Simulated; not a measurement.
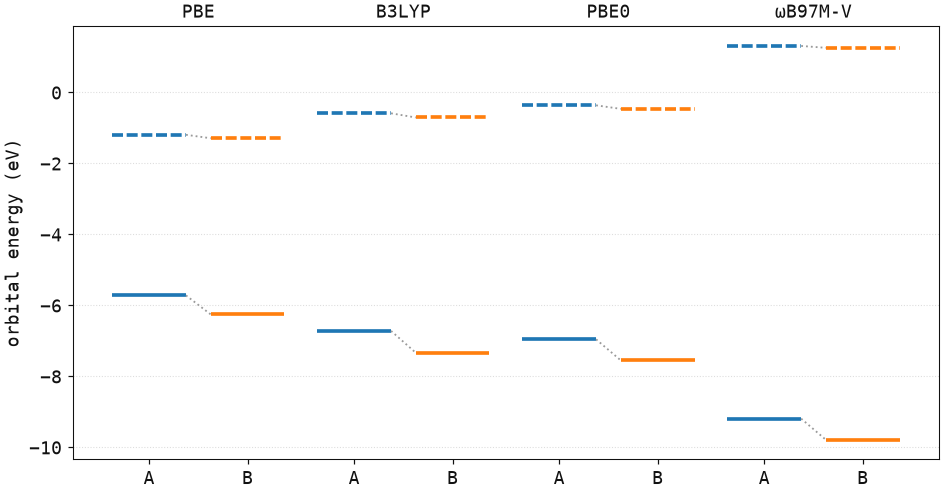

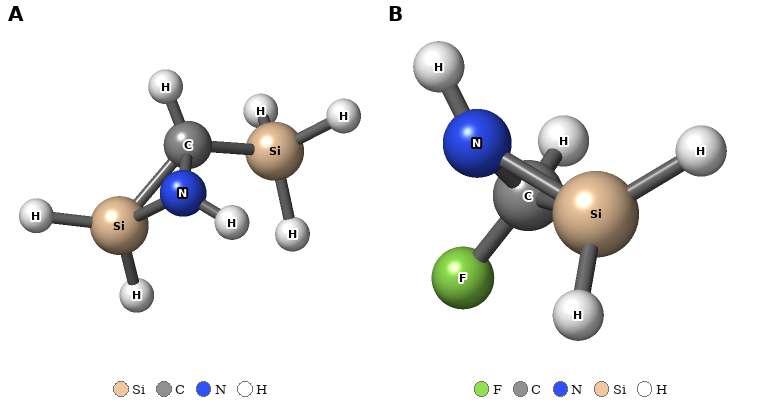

One change: A, CH₇NSi₂ (SMILES [SiH3][C@@H]1N[SiH2]1), becomes B, CH₄FNSi (SMILES F[C@H]1N[SiH2]1). SiH₃ on C is replaced by F. HOMO (solid) and LUMO (dashed) computed in def2-TZVPP at PBE0-D4/def2-TZVP geometries, both minima by their frequencies, gas phase. Empty levels above zero depend strongly on the basis.

### What does the change do to HOMO and LUMO?

PBE: the HOMO falls by 0.53 eV, the LUMO falls by 0.10 eV, and the separation goes from 4.53 to 4.96 eV. B3LYP: the HOMO falls by 0.61 eV, the LUMO falls by 0.12 eV, and the separation goes from 6.13 to 6.63 eV. PBE0: the HOMO falls by 0.59 eV, the LUMO falls by 0.10 eV, and the separation goes from 6.59 to 7.09 eV. ωB97M-V: the HOMO falls by 0.59 eV, the LUMO falls by 0.05 eV, and the separation goes from 10.50 to 11.04 eV.

### Do the functionals agree on the effect?

They agree on the direction for both levels; the HOMO shift lies between −0.61 and −0.53 eV and the LUMO shift between −0.12 and −0.05 eV, while the separations themselves differ by up to 6.1 eV between functionals.
